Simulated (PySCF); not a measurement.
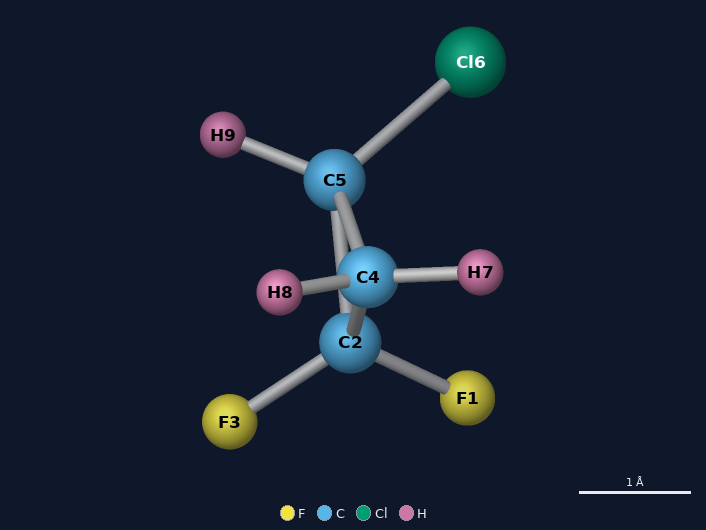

The view is orthographic, and the bar gives the scale. The computed structure is the end point of a PBE0-D3(BJ)/def2-SVP optimisation. No frequency run is at hand to confirm it as a minimum.

Write Cartesian coordinates in Å in the frame of the picture: x to the right, y up, z towards the viewer, origin at the mean of the atomic positions.

```xyz
9
C3H3ClF2
F    1.01  -1.21  -1.06
C   -0.05  -0.70  -0.44
F   -1.14  -1.42  -0.72
C    0.11  -0.11   0.91
C   -0.19   0.77  -0.30
Cl   1.04   1.83  -0.93
H    1.13  -0.07   1.30
H   -0.69  -0.25   1.64
H   -1.20   1.18  -0.39
```

Cost: the PBE0-D3(BJ)/def2-SVP geometry optimisation behind this (9 atoms in its input) needed 33 s on one thread of Arm Neoverse V2, with a peak memory of 0.44 GiB. The host was shared with other jobs.
